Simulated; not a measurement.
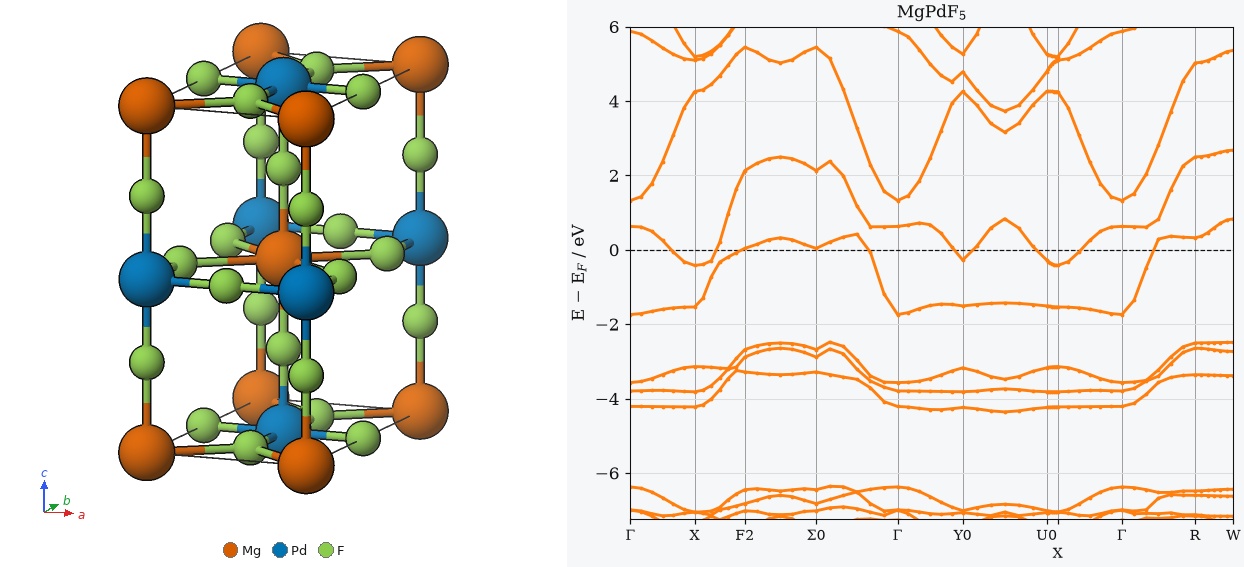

The picture comes from a calculation with the program.

Band structure, beside the structure. Energies are counted from the Fermi level. The path runs straight from each named point to the next. The path has few k points, so lines between them are rough.

This input was run:

```
crystal:
  lattice:
    - [0.0, 0.0, 3.529217]
    - [3.619863, -3.04959, 1.764608]
    - [3.619863, 3.04959, -1.764608]
  atoms:
    - { symbol: Mg, position: [0.0, 0.0, 0.0] }
    - { symbol: Pd, position: [0.0, 0.5, 0.5] }
    - { symbol: F, position: [0.0, 0.74, 0.74] }
    - { symbol: F, position: [0.0, 0.26, 0.26] }
    - { symbol: F, position: [0.5, 0.5, 0.5] }
    - { symbol: F, position: [0.71, 0.79, 0.21] }
    - { symbol: F, position: [0.29, 0.21, 0.79] }
  symmetry: { tolerance: 0.0003 }
kpoints:
  mp_grid: { grid: [7, 7, 7], shift: [0, 0, 0] }
  band_path:
    path:
      - [0.0, 0.0, 0.0]
      - [0.0, -0.5, -0.5]
      - [-0.38118194, -0.69059097, -0.30940903]
      - [-0.61881806, -0.30940903, 0.30940903]
      - [0.0, 0.0, 0.0]
      - [0.0, 0.42743474, -0.42743474]
      - [0.0, -0.42743474, -0.57256526]
      - [0.0, -0.5, -0.5]
      - [0.0, 0.0, 0.0]
      - [-0.5, -0.5, 0.0]
      - [-0.5, -0.25, -0.25]
    npoints: 6
magnetization:
  spin_polarized: false
scf:
  occupations: { method: methfessel_paxton, width: 0.0436 }
  lower_state_search: "off"
  max_iter: 200
hamiltonian:
  pseudopotentials: { kind: paw }
  xc: pbe
basis:
  ecutwfc: 420
  fft_grid_basis: typed
output:
  forces: true
  stress: true
  eigenvalues: true
  bader: true
  populations: true
  elf: true
  write_potential: true
  volumetric_format: npy
  dos:
    e_range: [-12, 8]
    de: 0.05
    projected: { site_lists: { F: [F], Mg: [Mg], Pd: [Pd] } }
checkpoint:
  read: saved_state
```

> Is there a gap at the Fermi level?

A metal: bands cross the Fermi level along this path.

> Which levels at Γ lie nearest to the Fermi level?

At Γ the nearest levels lie 1.74 eV below and 0.63 eV above the Fermi level.

The structure was built from a prototype or by substitution, so it need not be a known phase. The electron count is odd and the run has no spin polarisation, so a magnetic state may lie lower. The atoms aren't at rest in this cell (largest force 7.8 eV/Å), so the relaxed material can differ. The cell is at 61 GPa in this functional.

Time and hardware: the run behind this (7 atoms in its input) took 51 s of wall time on one thread (processor not recorded). The program was a development build.
